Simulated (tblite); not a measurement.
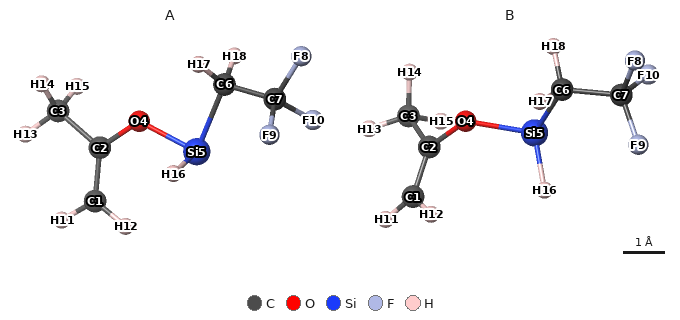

Two geometries of C5H8F3OSi (charge −1), drawn at one scale. One is the start of a relaxation, the other its converged end. The picture is a ball-and-stick view, seen at a tilt.

These are results of GFN2-xTB geometry optimisation, gas phase (tblite 0.8.0), not measurements. 

### Which of the two is the end point?

Structure A is the relaxed one. The atom that moves furthest after the best rigid fit is H16 (1.49 Å). By element the largest moves are H 1.49 Å, F 1.19 Å, C 0.74 Å, O 0.54 Å, Si 0.53 Å. Near-neighbour distances that change, for instance: C2–O4 1.385 → 1.309 Å, Si5–C6 1.879 → 1.947 Å, C3–H15 1.128 → 1.091 Å, C3–H14 1.116 → 1.090 Å. Among the angles between lasting bonds that change: C6–Si5–H16 109.4° → 97.4°, O4–Si5–C6 104.9° → 93.3°, Si5–C6–H17 105.7° → 115.8°. Among other motions, groups turn about C2–O4 by about 70°, C2–C3 by about 25°. Over 192 geometry steps the energy falls by 1.010 eV. The run took 1.9 s on 1 thread of AMD EPYC 7R43 64-Core Processor (shared host).
